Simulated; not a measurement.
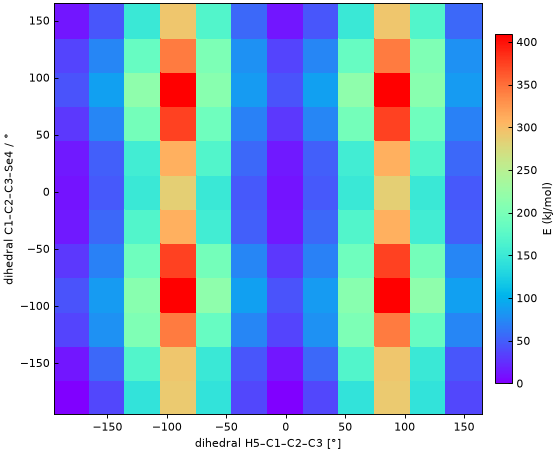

Energy landscape of C₃H₄Se, SMILES C=CC=[Se]. Coordinates scanned: (1) dihedral H5–C1–C2–C3; (2) dihedral C1–C2–C3–Se4. Nothing is relaxed (all other coordinates rigid). Grid: 12 × 12 points; 74 points were computed and 70 follow by symmetry. All energies are given in kJ/mol relative to the lowest grid point. Energies and slopes of some neighbouring points disagree (a jump in structure or state, or too coarse a mesh). The dihedral twists a double bond; near 90° a spin-restricted reference is unreliable. These are results of RKS SPW92 (LDA)/def2-TZVP, not measurements.

In the figure: one coloured cell a grid point. 

Q: Describe this landscape.

A: The lowest grid point is at dihedral H5–C1–C2–C3 = 0°, dihedral C1–C2–C3–Se4 = −180°. Some other grid points that lie below all their computed neighbours, which need not make them true minima: dihedral H5–C1–C2–C3 = −180°, dihedral C1–C2–C3–Se4 = −180° (0.11 kJ/mol higher); dihedral H5–C1–C2–C3 = 0°, dihedral C1–C2–C3–Se4 = 0° (10 kJ/mol higher); dihedral H5–C1–C2–C3 = −180°, dihedral C1–C2–C3–Se4 = 0° (11 kJ/mol higher). The highest grid point, dihedral H5–C1–C2–C3 = −90°, dihedral C1–C2–C3–Se4 = −90°, lies 409 kJ/mol above the lowest.

The whole map (74 points run) took 6 min on 1 thread of Arm Neoverse V2, with other jobs on the host.
